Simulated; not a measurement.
**TaH2BrOF4: molecular dynamics (part 1 of 3)**

TaH2BrOF4, computed with RKS LDA/def2-SVP.

It belongs to a series of runs on one base structure; here: dynamics from the highest image of the converged band. Figures and captions count atoms from 1; the log counts them from 0 in places.

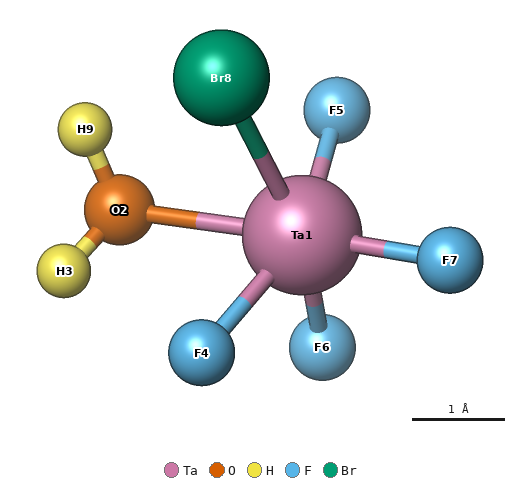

*The starting structure (ball-and-stick view, seen at a tilt; atoms are numbered from 1 in the order of the input). Sticks mark near contacts.*

Bond lengths as drawn: Br–Ta 2.51 Å, F–Ta 1.85 to 1.89 Å, H–O 0.98 Å and O–Ta 2.24 Å.

Input file
```yaml
crystal:
  periodic: [false, false, false]
  atoms:
    - { symbol: Ta, position_ang: [-0.076181, -0.522789, 0.198532] }
    - { symbol: O, position_ang: [2.086292, 0.062344, 0.271305] }
    - { symbol: H, position_ang: [2.271378, 0.418053, 1.16881] }
    - { symbol: F, position_ang: [0.182092, 0.09232, 1.965712] }
    - { symbol: F, position_ang: [0.446698, -0.888449, -1.559986] }
    - { symbol: F, position_ang: [-0.289007, 1.271925, -0.286576] }
    - { symbol: F, position_ang: [-1.865034, -0.9926, 0.208002] }
    - { symbol: Br, position_ang: [0.836109, -2.755774, 0.878253] }
    - { symbol: H, position_ang: [2.67055, -0.719229, 0.150648] }
basis:
  gaussian: { orbitals: def2-SVP }
hamiltonian:
  xc: lda
md:
  timestep: 0.5
  n_steps: 200
  ensemble: nve
  temperature: 300.0
  initial_velocities: maxwell_boltzmann
  seed: 7267
```

Run on 4 threads of Intel Xeon (Granite Rapids), 32 GiB of memory available, shared host.

Launched with:
```bash
dft run input.yaml --threads 4 --pin off --max-ram 5120MiB --backend cpu --events-out ev --progress --plain --runs-dir out
```

The program's output
```
Engine: dft, x86_64-unknown-linux-gnu
Functional definition: SPW92
  exchange = slater_x
  correlation = pw_c
1500 factors; their error is unknown
mean field evaluation 1: about -84343.8835 eV, gradient 7.7e1 eV
mean field evaluation 2: about -84255.2690 eV, gradient 2.5e2 eV
mean field evaluation 4: about -84352.9596 eV, gradient 1.9e1 eV
mean field evaluation 8: about -84353.5478 eV, gradient 2.4e-1 eV
mean field evaluation 16: about -84353.4345 eV, gradient 5.2e-3 eV
mean field -84353.43447776 eV, -3099.9315402461 hartree, gradient 5.3e-5 eV, S^2 0.000000; 0 other end points of the search recorded, 0 dependent functions left out
the calculation of the forces begins
reference -84353.43453971 eV, -3099.9315425230 hartree; 47, 47 occupied and 97, 97 virtual orbitals, 1500 factors
md step     0: t =     0.00 fs  T =   300.0 K  F+E_penalty+E_count = -84353.43447776 eV  E_kin = 0.271446 eV  conserved = -84353.16303176 eV  (32 SCF iters)
these checks for a lower state are left out or cut short: starts, cluster_reference, orbital_swaps, neighbouring_geometries, increment
1500 factors; their error is unknown
mean field -84353.43128013 eV, -3099.9314227356 hartree, gradient 1.9e-5 eV, S^2 0.000000; 0 other end points of the search recorded, 0 dependent functions left out
the calculation of the forces begins
reference -84353.43134206 eV, -3099.9314250115 hartree; 47, 47 occupied and 97, 97 virtual orbitals, 1500 factors
md step     1: t =     0.50 fs  T =   296.6 K  F+E_penalty+E_count = -84353.43128013 eV  E_kin = 0.268360 eV  conserved = -84353.16291976 eV  (32 SCF iters)
[... from here on the SCF iterations and repeated set-up lines of each step are left out, up to the last step ...]
md step     2: t =     1.00 fs  T =   287.9 K  F+E_penalty+E_count = -84353.42323532 eV  E_kin = 0.260525 eV  conserved = -84353.16271021 eV  (32 SCF iters)
md step     3: t =     1.50 fs  T =   277.4 K  F+E_penalty+E_count = -84353.41350651 eV  E_kin = 0.251007 eV  conserved = -84353.16249923 eV  (32 SCF iters)
md step     4: t =     2.00 fs  T =   268.5 K  F+E_penalty+E_count = -84353.40534031 eV  E_kin = 0.242971 eV  conserved = -84353.16236922 eV  (32 SCF iters)
md step     5: t =     2.50 fs  T =   263.5 K  F+E_penalty+E_count = -84353.40076425 eV  E_kin = 0.238401 eV  conserved = -84353.16236300 eV  (32 SCF iters)
md step     6: t =     3.00 fs  T =   262.4 K  F+E_penalty+E_count = -84353.39989657 eV  E_kin = 0.237422 eV  conserved = -84353.16247485 eV  (32 SCF iters)
md step     7: t =     3.50 fs  T =   263.4 K  F+E_penalty+E_count = -84353.40102340 eV  E_kin = 0.238366 eV  conserved = -84353.16265700 eV  (32 SCF iters)
md step     8: t =     4.00 fs  T =   263.6 K  F+E_penalty+E_count = -84353.40134992 eV  E_kin = 0.238514 eV  conserved = -84353.16283588 eV  (32 SCF iters)
md step     9: t =     4.50 fs  T =   260.0 K  F+E_penalty+E_count = -84353.39817309 eV  E_kin = 0.235242 eV  conserved = -84353.16293093 eV  (32 SCF iters)
md step    10: t =     5.00 fs  T =   251.2 K  F+E_penalty+E_count = -84353.39013929 eV  E_kin = 0.227256 eV  conserved = -84353.16288318 eV  (32 SCF iters)
md step    11: t =     5.50 fs  T =   238.1 K  F+E_penalty+E_count = -84353.37812726 eV  E_kin = 0.215436 eV  conserved = -84353.16269087 eV  (32 SCF iters)
md step    12: t =     6.00 fs  T =   224.1 K  F+E_penalty+E_count = -84353.36520897 eV  E_kin = 0.202774 eV  conserved = -84353.16243516 eV  (32 SCF iters)
md step    13: t =     6.50 fs  T =   213.4 K  F+E_penalty+E_count = -84353.35535215 eV  E_kin = 0.193095 eV  conserved = -84353.16225677 eV  (32 SCF iters)
md step    14: t =     7.00 fs  T =   208.9 K  F+E_penalty+E_count = -84353.35127845 eV  E_kin = 0.189008 eV  conserved = -84353.16227013 eV  (32 SCF iters)
md step    15: t =     7.50 fs  T =   210.3 K  F+E_penalty+E_count = -84353.35276383 eV  E_kin = 0.190289 eV  conserved = -84353.16247490 eV  (32 SCF iters)
md step    16: t =     8.00 fs  T =   214.3 K  F+E_penalty+E_count = -84353.35666569 eV  E_kin = 0.193916 eV  conserved = -84353.16274948 eV  (32 SCF iters)
md step    17: t =     8.50 fs  T =   216.4 K  F+E_penalty+E_count = -84353.35875264 eV  E_kin = 0.195814 eV  conserved = -84353.16293824 eV  (32 SCF iters)
md step    18: t =     9.00 fs  T =   213.4 K  F+E_penalty+E_count = -84353.35606337 eV  E_kin = 0.193112 eV  conserved = -84353.16295181 eV  (32 SCF iters)
md step    19: t =     9.50 fs  T =   205.0 K  F+E_penalty+E_count = -84353.34830912 eV  E_kin = 0.185506 eV  conserved = -84353.16280349 eV  (31 SCF iters)
md step    20: t =    10.00 fs  T =   193.6 K  F+E_penalty+E_count = -84353.33772205 eV  E_kin = 0.175142 eV  conserved = -84353.16258015 eV  (33 SCF iters)
md step    21: t =    10.50 fs  T =   182.8 K  F+E_penalty+E_count = -84353.32774396 eV  E_kin = 0.165357 eV  conserved = -84353.16238683 eV  (31 SCF iters)
md step    22: t =    11.00 fs  T =   175.8 K  F+E_penalty+E_count = -84353.32139746 eV  E_kin = 0.159099 eV  conserved = -84353.16229840 eV  (31 SCF iters)
md step    23: t =    11.50 fs  T =   174.3 K  F+E_penalty+E_count = -84353.32009136 eV  E_kin = 0.157754 eV  conserved = -84353.16233764 eV  (31 SCF iters)
md step    24: t =    12.00 fs  T =   177.7 K  F+E_penalty+E_count = -84353.32323192 eV  E_kin = 0.160754 eV  conserved = -84353.16247839 eV  (31 SCF iters)
md step    25: t =    12.50 fs  T =   183.4 K  F+E_penalty+E_count = -84353.32861243 eV  E_kin = 0.165948 eV  conserved = -84353.16266409 eV  (31 SCF iters)
md step    26: t =    13.00 fs  T =   188.4 K  F+E_penalty+E_count = -84353.33330986 eV  E_kin = 0.170483 eV  conserved = -84353.16282666 eV  (31 SCF iters)
md step    27: t =    13.50 fs  T =   190.0 K  F+E_penalty+E_count = -84353.33478340 eV  E_kin = 0.171883 eV  conserved = -84353.16290066 eV  (31 SCF iters)
md step    28: t =    14.00 fs  T =   186.9 K  F+E_penalty+E_count = -84353.33190992 eV  E_kin = 0.169067 eV  conserved = -84353.16284322 eV  (30 SCF iters)
md step    29: t =    14.50 fs  T =   180.1 K  F+E_penalty+E_count = -84353.32563318 eV  E_kin = 0.162973 eV  conserved = -84353.16266061 eV  (31 SCF iters)
md step    30: t =    15.00 fs  T =   172.8 K  F+E_penalty+E_count = -84353.31881306 eV  E_kin = 0.156384 eV  conserved = -84353.16242886 eV  (31 SCF iters)
md step    31: t =    15.50 fs  T =   168.8 K  F+E_penalty+E_count = -84353.31501388 eV  E_kin = 0.152741 eV  conserved = -84353.16227265 eV  (31 SCF iters)
md step    32: t =    16.00 fs  T =   170.5 K  F+E_penalty+E_count = -84353.31660500 eV  E_kin = 0.154314 eV  conserved = -84353.16229081 eV  (31 SCF iters)
md step    33: t =    16.50 fs  T =   177.7 K  F+E_penalty+E_count = -84353.32329084 eV  E_kin = 0.160811 eV  conserved = -84353.16247988 eV  (31 SCF iters)
md step    34: t =    17.00 fs  T =   187.3 K  F+E_penalty+E_count = -84353.33217700 eV  E_kin = 0.169448 eV  conserved = -84353.16272921 eV  (31 SCF iters)
md step    35: t =    17.50 fs  T =   195.1 K  F+E_penalty+E_count = -84353.33942609 eV  E_kin = 0.176527 eV  conserved = -84353.16289919 eV  (31 SCF iters)
md step    36: t =    18.00 fs  T =   198.3 K  F+E_penalty+E_count = -84353.34237055 eV  E_kin = 0.179460 eV  conserved = -84353.16291088 eV  (31 SCF iters)
md step    37: t =    18.50 fs  T =   196.7 K  F+E_penalty+E_count = -84353.34074968 eV  E_kin = 0.177970 eV  conserved = -84353.16277920 eV  (31 SCF iters)
md step    38: t =    19.00 fs  T =   192.2 K  F+E_penalty+E_count = -84353.33652318 eV  E_kin = 0.173936 eV  conserved = -84353.16258678 eV  (30 SCF iters)
md step    39: t =    19.50 fs  T =   188.1 K  F+E_penalty+E_count = -84353.33263007 eV  E_kin = 0.170200 eV  conserved = -84353.16243019 eV  (31 SCF iters)
md step    40: t =    20.00 fs  T =   186.9 K  F+E_penalty+E_count = -84353.33150244 eV  E_kin = 0.169129 eV  conserved = -84353.16237337 eV  (31 SCF iters)
md step    41: t =    20.50 fs  T =   189.7 K  F+E_penalty+E_count = -84353.33404725 eV  E_kin = 0.171617 eV  conserved = -84353.16243000 eV  (30 SCF iters)
md step    42: t =    21.00 fs  T =   195.4 K  F+E_penalty+E_count = -84353.33940384 eV  E_kin = 0.176834 eV  conserved = -84353.16257030 eV  (33 SCF iters)
md step    43: t =    21.50 fs  T =   201.9 K  F+E_penalty+E_count = -84353.34539121 eV  E_kin = 0.182650 eV  conserved = -84353.16274093 eV  (30 SCF iters)
md step    44: t =    22.00 fs  T =   206.1 K  F+E_penalty+E_count = -84353.34935634 eV  E_kin = 0.186475 eV  conserved = -84353.16288108 eV  (31 SCF iters)
md step    45: t =    22.50 fs  T =   205.8 K  F+E_penalty+E_count = -84353.34915330 eV  E_kin = 0.186220 eV  conserved = -84353.16293377 eV  (32 SCF iters)
md step    46: t =    23.00 fs  T =   200.2 K  F+E_penalty+E_count = -84353.34403828 eV  E_kin = 0.181175 eV  conserved = -84353.16286318 eV  (32 SCF iters)
md step    47: t =    23.50 fs  T =   190.7 K  F+E_penalty+E_count = -84353.33519707 eV  E_kin = 0.172517 eV  conserved = -84353.16268039 eV  (32 SCF iters)
md step    48: t =    24.00 fs  T =   180.2 K  F+E_penalty+E_count = -84353.32551533 eV  E_kin = 0.163054 eV  conserved = -84353.16246176 eV  (32 SCF iters)
md step    49: t =    24.50 fs  T =   172.4 K  F+E_penalty+E_count = -84353.31836080 eV  E_kin = 0.156034 eV  conserved = -84353.16232704 eV  (32 SCF iters)
md step    50: t =    25.00 fs  T =   169.5 K  F+E_penalty+E_count = -84353.31576923 eV  E_kin = 0.153405 eV  conserved = -84353.16236441 eV  (32 SCF iters)
md step    51: t =    25.50 fs  T =   170.8 K  F+E_penalty+E_count = -84353.31714039 eV  E_kin = 0.154581 eV  conserved = -84353.16255953 eV  (32 SCF iters)
md step    52: t =    26.00 fs  T =   173.2 K  F+E_penalty+E_count = -84353.31947986 eV  E_kin = 0.156684 eV  conserved = -84353.16279547 eV  (32 SCF iters)
md step    53: t =    26.50 fs  T =   172.7 K  F+E_penalty+E_count = -84353.31916028 eV  E_kin = 0.156226 eV  conserved = -84353.16293395 eV  (32 SCF iters)
md step    54: t =    27.00 fs  T =   167.0 K  F+E_penalty+E_count = -84353.31401686 eV  E_kin = 0.151112 eV  conserved = -84353.16290457 eV  (32 SCF iters)
md step    55: t =    27.50 fs  T =   156.6 K  F+E_penalty+E_count = -84353.30444369 eV  E_kin = 0.141707 eV  conserved = -84353.16273672 eV  (32 SCF iters)
md step    56: t =    28.00 fs  T =   144.2 K  F+E_penalty+E_count = -84353.29298460 eV  E_kin = 0.130459 eV  conserved = -84353.16252602 eV  (32 SCF iters)
md step    57: t =    28.50 fs  T =   133.2 K  F+E_penalty+E_count = -84353.28288937 eV  E_kin = 0.120516 eV  conserved = -84353.16237292 eV  (32 SCF iters)
md step    58: t =    29.00 fs  T =   126.2 K  F+E_penalty+E_count = -84353.27656173 eV  E_kin = 0.114229 eV  conserved = -84353.16233313 eV  (32 SCF iters)
md step    59: t =    29.50 fs  T =   124.1 K  F+E_penalty+E_count = -84353.27466246 eV  E_kin = 0.112258 eV  conserved = -84353.16240425 eV  (32 SCF iters)
md step    60: t =    30.00 fs  T =   125.5 K  F+E_penalty+E_count = -84353.27610445 eV  E_kin = 0.113561 eV  conserved = -84353.16254357 eV  (32 SCF iters)
md step    61: t =    30.50 fs  T =   128.2 K  F+E_penalty+E_count = -84353.27869671 eV  E_kin = 0.116001 eV  conserved = -84353.16269524 eV  (32 SCF iters)
md step    62: t =    31.00 fs  T =   129.6 K  F+E_penalty+E_count = -84353.28002965 eV  E_kin = 0.117221 eV  conserved = -84353.16280833 eV  (32 SCF iters)
md step    63: t =    31.50 fs  T =   127.6 K  F+E_penalty+E_count = -84353.27830985 eV  E_kin = 0.115467 eV  conserved = -84353.16284241 eV  (33 SCF iters)
md step    64: t =    32.00 fs  T =   121.8 K  F+E_penalty+E_count = -84353.27300875 eV  E_kin = 0.110232 eV  conserved = -84353.16277627 eV  (32 SCF iters)
md step    65: t =    32.50 fs  T =   113.3 K  F+E_penalty+E_count = -84353.26517509 eV  E_kin = 0.102550 eV  conserved = -84353.16262483 eV  (32 SCF iters)
md step    66: t =    33.00 fs  T =   104.7 K  F+E_penalty+E_count = -84353.25716774 eV  E_kin = 0.094718 eV  conserved = -84353.16245010 eV  (32 SCF iters)
md step    67: t =    33.50 fs  T =    98.7 K  F+E_penalty+E_count = -84353.25166644 eV  E_kin = 0.089321 eV  conserved = -84353.16234502 eV  (32 SCF iters)
md step    68: t =    34.00 fs  T =    97.1 K  F+E_penalty+E_count = -84353.25025983 eV  E_kin = 0.087882 eV  conserved = -84353.16237794 eV  (32 SCF iters)
md step    69: t =    34.50 fs  T =    99.4 K  F+E_penalty+E_count = -84353.25243772 eV  E_kin = 0.089901 eV  conserved = -84353.16253709 eV  (32 SCF iters)
md step    70: t =    35.00 fs  T =   102.8 K  F+E_penalty+E_count = -84353.25578221 eV  E_kin = 0.093052 eV  conserved = -84353.16273000 eV  (32 SCF iters)
md step    71: t =    35.50 fs  T =   104.5 K  F+E_penalty+E_count = -84353.25736020 eV  E_kin = 0.094517 eV  conserved = -84353.16284339 eV  (32 SCF iters)
md step    72: t =    36.00 fs  T =   102.4 K  F+E_penalty+E_count = -84353.25542599 eV  E_kin = 0.092609 eV  conserved = -84353.16281723 eV  (32 SCF iters)
md step    73: t =    36.50 fs  T =    96.9 K  F+E_penalty+E_count = -84353.25034969 eV  E_kin = 0.087676 eV  conserved = -84353.16267369 eV  (32 SCF iters)
md step    74: t =    37.00 fs  T =    90.4 K  F+E_penalty+E_count = -84353.24430684 eV  E_kin = 0.081814 eV  conserved = -84353.16249306 eV  (33 SCF iters)
md step    75: t =    37.50 fs  T =    85.9 K  F+E_penalty+E_count = -84353.24007055 eV  E_kin = 0.077709 eV  conserved = -84353.16236176 eV  (33 SCF iters)
md step    76: t =    38.00 fs  T =    85.5 K  F+E_penalty+E_count = -84353.23968463 eV  E_kin = 0.077356 eV  conserved = -84353.16232840 eV  (33 SCF iters)
md step    77: t =    38.50 fs  T =    89.8 K  F+E_penalty+E_count = -84353.24368888 eV  E_kin = 0.081298 eV  conserved = -84353.16239127 eV  (33 SCF iters)
md step    78: t =    39.00 fs  T =    97.9 K  F+E_penalty+E_count = -84353.25111256 eV  E_kin = 0.088598 eV  conserved = -84353.16251439 eV  (33 SCF iters)
md step    79: t =    39.50 fs  T =   107.6 K  F+E_penalty+E_count = -84353.26001868 eV  E_kin = 0.097367 eV  conserved = -84353.16265154 eV  (32 SCF iters)
md step    80: t =    40.00 fs  T =   116.6 K  F+E_penalty+E_count = -84353.26823856 eV  E_kin = 0.105477 eV  conserved = -84353.16276144 eV  (32 SCF iters)
md step    81: t =    40.50 fs  T =   122.9 K  F+E_penalty+E_count = -84353.27405470 eV  E_kin = 0.111244 eV  conserved = -84353.16281028 eV  (32 SCF iters)
md step    82: t =    41.00 fs  T =   126.0 K  F+E_penalty+E_count = -84353.27675200 eV  E_kin = 0.113977 eV  conserved = -84353.16277538 eV  (32 SCF iters)
md step    83: t =    41.50 fs  T =   126.3 K  F+E_penalty+E_count = -84353.27695601 eV  E_kin = 0.114298 eV  conserved = -84353.16265851 eV  (33 SCF iters)
md step    84: t =    42.00 fs  T =   126.0 K  F+E_penalty+E_count = -84353.27655474 eV  E_kin = 0.114051 eV  conserved = -84353.16250349 eV  (33 SCF iters)
md step    85: t =    42.50 fs  T =   127.7 K  F+E_penalty+E_count = -84353.27797968 eV  E_kin = 0.115588 eV  conserved = -84353.16239131 eV  (33 SCF iters)
md step    86: t =    43.00 fs  T =   133.2 K  F+E_penalty+E_count = -84353.28294895 eV  E_kin = 0.120549 eV  conserved = -84353.16239976 eV  (33 SCF iters)
md step    87: t =    43.50 fs  T =   142.3 K  F+E_penalty+E_count = -84353.29130774 eV  E_kin = 0.128763 eV  conserved = -84353.16254435 eV  (33 SCF iters)
md step    88: t =    44.00 fs  T =   152.6 K  F+E_penalty+E_count = -84353.30082801 eV  E_kin = 0.138075 eV  conserved = -84353.16275309 eV  (32 SCF iters)
md step    89: t =    44.50 fs  T =   160.7 K  F+E_penalty+E_count = -84353.30830524 eV  E_kin = 0.145396 eV  conserved = -84353.16290892 eV  (32 SCF iters)
md step    90: t =    45.00 fs  T =   164.0 K  F+E_penalty+E_count = -84353.31133016 eV  E_kin = 0.148405 eV  conserved = -84353.16292565 eV  (32 SCF iters)
md step    91: t =    45.50 fs  T =   162.2 K  F+E_penalty+E_count = -84353.30959988 eV  E_kin = 0.146799 eV  conserved = -84353.16280079 eV  (32 SCF iters)
md step    92: t =    46.00 fs  T =   157.3 K  F+E_penalty+E_count = -84353.30497696 eV  E_kin = 0.142368 eV  conserved = -84353.16260944 eV  (32 SCF iters)
md step    93: t =    46.50 fs  T =   152.4 K  F+E_penalty+E_count = -84353.30036860 eV  E_kin = 0.137917 eV  conserved = -84353.16245192 eV  (33 SCF iters)
md step    94: t =    47.00 fs  T =   150.1 K  F+E_penalty+E_count = -84353.29820026 eV  E_kin = 0.135805 eV  conserved = -84353.16239555 eV  (33 SCF iters)
md step    95: t =    47.50 fs  T =   151.3 K  F+E_penalty+E_count = -84353.29936900 eV  E_kin = 0.136923 eV  conserved = -84353.16244617 eV  (33 SCF iters)
md step    96: t =    48.00 fs  T =   155.3 K  F+E_penalty+E_count = -84353.30311481 eV  E_kin = 0.140552 eV  conserved = -84353.16256269 eV  (33 SCF iters)
md step    97: t =    48.50 fs  T =   160.2 K  F+E_penalty+E_count = -84353.30762963 eV  E_kin = 0.144940 eV  conserved = -84353.16268955 eV  (32 SCF iters)
md step    98: t =    49.00 fs  T =   163.7 K  F+E_penalty+E_count = -84353.31092198 eV  E_kin = 0.148140 eV  conserved = -84353.16278181 eV  (32 SCF iters)
md step    99: t =    49.50 fs  T =   164.4 K  F+E_penalty+E_count = -84353.31155371 eV  E_kin = 0.148743 eV  conserved = -84353.16281026 eV  (32 SCF iters)
md step   100: t =    50.00 fs  T =   161.8 K  F+E_penalty+E_count = -84353.30912530 eV  E_kin = 0.146365 eV  conserved = -84353.16276005 eV  (32 SCF iters)
md step   101: t =    50.50 fs  T =   156.8 K  F+E_penalty+E_count = -84353.30449220 eV  E_kin = 0.141852 eV  conserved = -84353.16263977 eV  (32 SCF iters)
md step   102: t =    51.00 fs  T =   151.5 K  F+E_penalty+E_count = -84353.29959838 eV  E_kin = 0.137107 eV  conserved = -84353.16249112 eV  (32 SCF iters)
md step   103: t =    51.50 fs  T =   148.5 K  F+E_penalty+E_count = -84353.29678031 eV  E_kin = 0.134392 eV  conserved = -84353.16238790 eV  (32 SCF iters)
md step   104: t =    52.00 fs  T =   149.4 K  F+E_penalty+E_count = -84353.29761873 eV  E_kin = 0.135218 eV  conserved = -84353.16240039 eV  (32 SCF iters)
md step   105: t =    52.50 fs  T =   154.0 K  F+E_penalty+E_count = -84353.30189459 eV  E_kin = 0.139354 eV  conserved = -84353.16254065 eV  (33 SCF iters)
md step   106: t =    53.00 fs  T =   159.9 K  F+E_penalty+E_count = -84353.30743841 eV  E_kin = 0.144699 eV  conserved = -84353.16273910 eV  (32 SCF iters)
```

Cost: the LDA/def2-SVP dynamics run behind this (9 atoms in its input) needed 2.8 min (wall time) on 4 threads of Intel Xeon 6975P-C (Granite Rapids). The machine was shared, so the time is rough. The program was a development build.
